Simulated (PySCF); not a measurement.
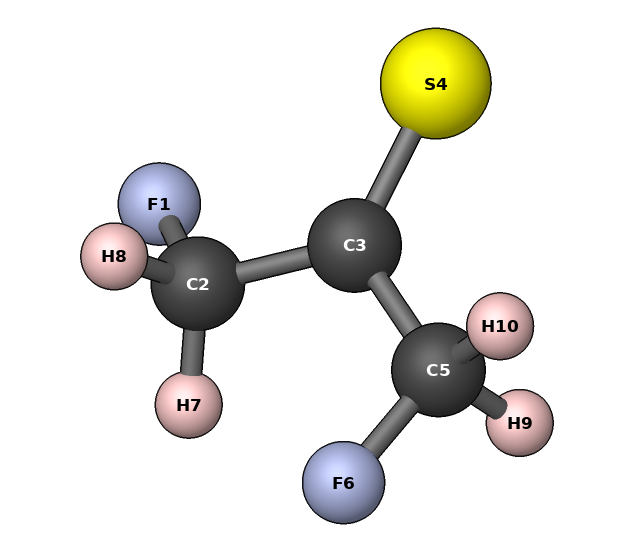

Geometry: a distorted geometry made from a computed GFN2-xTB structure, not a minimum. Method: GIAO PBE0/pcSseg-1 NMR shielding, non-relativistic, gas phase (PySCF 2.14.0). Principal shieldings σ11 ≤ σ22 ≤ σ33, span Ω = σ33 − σ11, skew κ = 3(σiso − σ22)/Ω.

Give the shielding tensors of the S atoms.

| atom | σ11 | σ22 | σ33 | σiso | Ω | κ |
| --- | --- | --- | --- | --- | --- | --- |
| S4 | −1953.1 | −358.7 | 836.2 | −491.9 | 2789.3 | −0.14 |

Shieldings and span in ppm.

The PBE0/pcSseg-1 NMR shielding run behind this (10 atoms in its input) needed 22 s (wall time) on one thread (processor not recorded).
